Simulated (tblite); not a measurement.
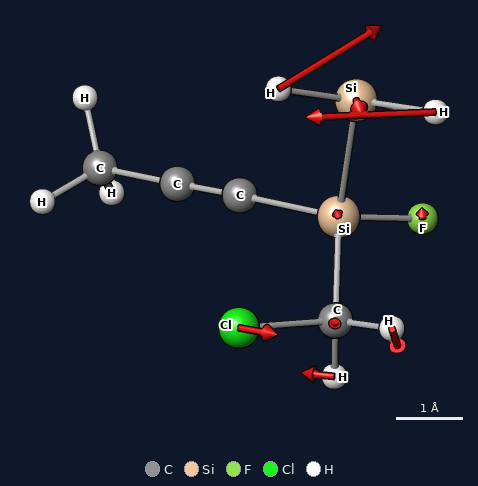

This is a relaxation of C$_{4}$H$_{7}$ClFSi$_{2}$ (multiplicity 2). The starting structure is drawn; red arrows show the displacements, at their true length. The two geometries are superimposed by the best rigid fit.

The picture is a ball-and-stick view, seen from a free direction.

Computed with tblite 0.8.0, GFN2-xTB geometry optimisation, gas phase. 

Which element moves most?

Answer. Hydrogen: up to 2.12 Å, against 0.73 Å for chlorine.

What happened in the run?

Answer. After 156 geometry steps the energy has fallen by 0.378 eV. The atom that moves furthest after the best rigid fit is an H atom (2.12 Å). By element the largest moves are H 2.12 Å, Cl 0.73 Å, Si 0.46 Å, C 0.22 Å, F 0.21 Å. Among the contacts that change: C–Si 1.836 → 1.920 Å, Si–Si 2.318 → 2.272 Å, C–Si 1.886 → 1.848 Å, H–Si 1.501 → 1.467 Å. Among the angles between lasting bonds that change: C–Si–Si 109.0° → 125.2°, C–Si–C 114.7° → 106.0°, Si–Si–H 111.2° → 119.3°. Among other motions, groups turn about Si–Si by about 115°, C–Si by about 30°.

The GFN2-xTB geometry optimisation behind this (15 atoms in its input) took 1.6 s (wall time) on one thread of Arm Neoverse V1, with a peak memory of 0.18 GiB. The host was shared, so the time is rough.
